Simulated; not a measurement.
**CH6B2OSSi (SMILES OC1(S)BB1[SiH3]): density, localisation and related maps**

```yaml
atoms:
  - { symbol: O, position_ang: [-1.7218, -1.2395, 0.0763] }
  - { symbol: C, position_ang: [-0.7563, -0.5791, 0.7964] }
  - { symbol: S, position_ang: [0.1250, -1.6130, 1.9655] }
  - { symbol: B, position_ang: [-1.0473, 0.8407, 1.3045] }
  - { symbol: B, position_ang: [0.0536, 0.4964, 0.0282] }
  - { symbol: Si, position_ang: [1.2074, 1.0876, -1.4031] }
  - { symbol: H, position_ang: [-1.3002, -1.8974, -0.4707] }
  - { symbol: H, position_ang: [0.7687, -2.3789, 0.9510] }
  - { symbol: H, position_ang: [-1.7581, 1.5767, 2.0221] }
  - { symbol: H, position_ang: [1.7364, 2.4142, -1.0852] }
  - { symbol: H, position_ang: [0.4282, 1.1069, -2.6332] }
  - { symbol: H, position_ang: [2.3414, 0.1302, -1.5179] }
```

Not at a stationary point (largest force 1.5 eV/Å).

Theory: SCF PBE0, Gaussian basis.

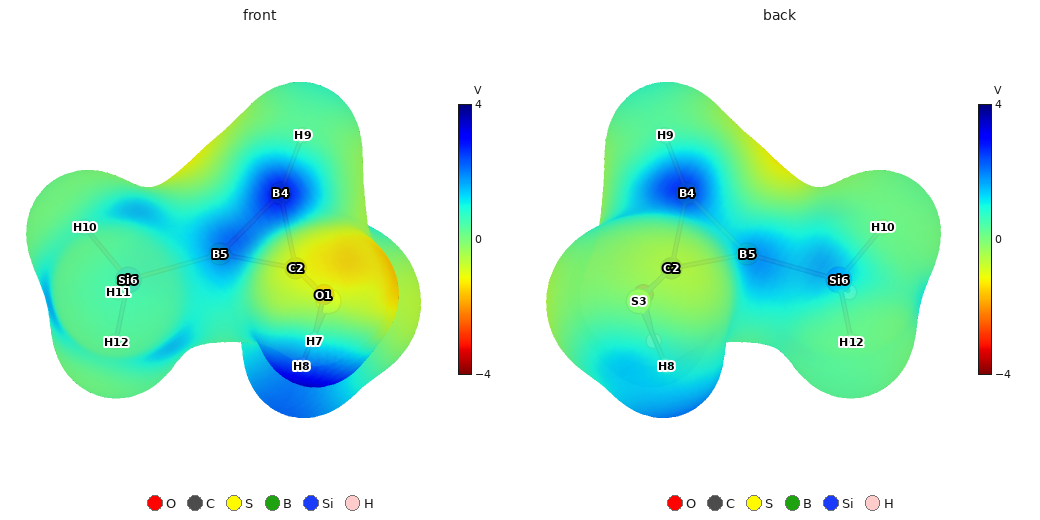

Figure 1. The molecular electrostatic potential painted on the density surface at 0.004 e/bohr³, seen from the front and from behind; red is negative and blue positive.

Which sites attract a positive test charge, and which a negative one?

Answer. A positive charge is drawn to the negative regions and a negative charge to the positive ones. The most negative region (about −1.5 V) lies over O1, the most positive (about +3.3 V) over H7. O1 is a likely acceptor of a hydrogen bond.

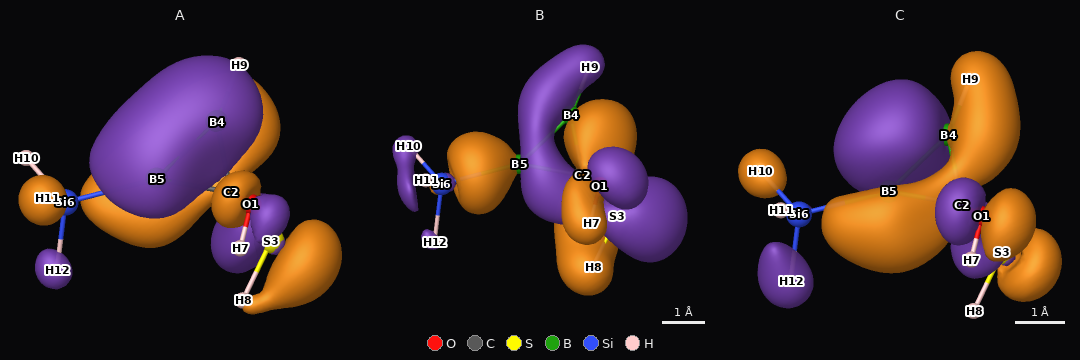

Figure 2. Three frontier orbitals at ±0.08 Å⁻³ᐟ² (orange and purple are the two phases), in no order.

Which picture is the HOMO−1, the HOMO and the LUMO?

Answer. B is the HOMO−1 (−7.22 eV). It lies mainly on S3 (about 25 %), C2 (about 20 %), B4 (about 15 %), B5 (about 10 %), O1 (about 10 %) and Si6 (about 5 %). C is the HOMO (−6.37 eV). It lies mainly on B5 (about 30 %), B4 (about 25 %), C2 (about 10 %), O1 (about 10 %) and S3 (about 5 %). A is the LUMO (−3.48 eV). Its weight (Hirshfeld) is mainly on B4 (about 30 %), B5 (about 30 %), S3 (about 15 %) and C2 (about 10 %); π-bonding across B4–B5.

What is the HOMO–LUMO gap?

Answer. 2.89 eV between the orbital energies.

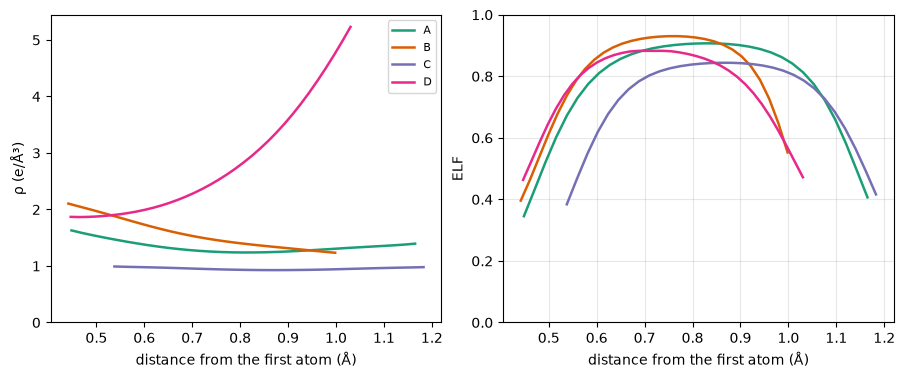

Figure 3. Electron density and electron localisation function along straight lines between neighbouring atoms. The curves leave out the atomic cores.

Which curve belongs to which contact (B–B, C–B, C–O and C–S)? The first atom named is at distance zero.

Answer. Curve A: C–S (1.79 Å): ρ at the midpoint is about 1.3 e/Å³; the ELF peaks at about 0.90 between the atoms: a shared electron pair. Curve B: C–B (1.54 Å): the density is about 1.4 e/Å³ at the midpoint; the ELF peaks at about 0.95 between the atoms; localised, covalent bonding. Curve C: B–B (1.72 Å): ρ is about 0.93 e/Å³ halfway; the ELF peaks at about 0.85 between the atoms, as expected for a covalent bond. Curve D: C–O (1.37 Å): the density is about 2.2 e/Å³ at the midpoint, with its minimum of 1.9 e/Å³ about 0.5 Å from C; the ELF peaks at about 0.90 between the atoms; a shared but strongly polarised pair.

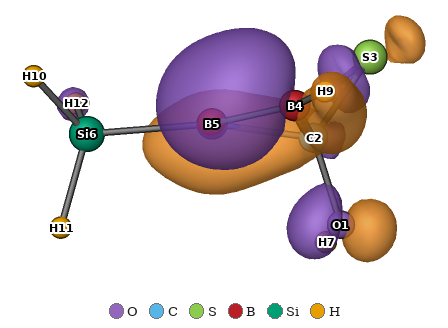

Figure 4. The HOMO at ±0.15 Å⁻³ᐟ² (orange and purple are the two phases), seen from one side.

Describe this orbital and give its energy.

Answer. Its weight (Hirshfeld) is mainly on B5 (about 30 %), B4 (about 25 %), C2 (about 10 %), O1 (about 10 %) and S3 (about 5 %). Its energy is −6.37 eV.

The run behind this (12 atoms in its input) took 4.2 s of wall time on one thread of Intel Xeon 6975P-C (Granite Rapids). The host was shared, so the time is rough. The program was a development build.
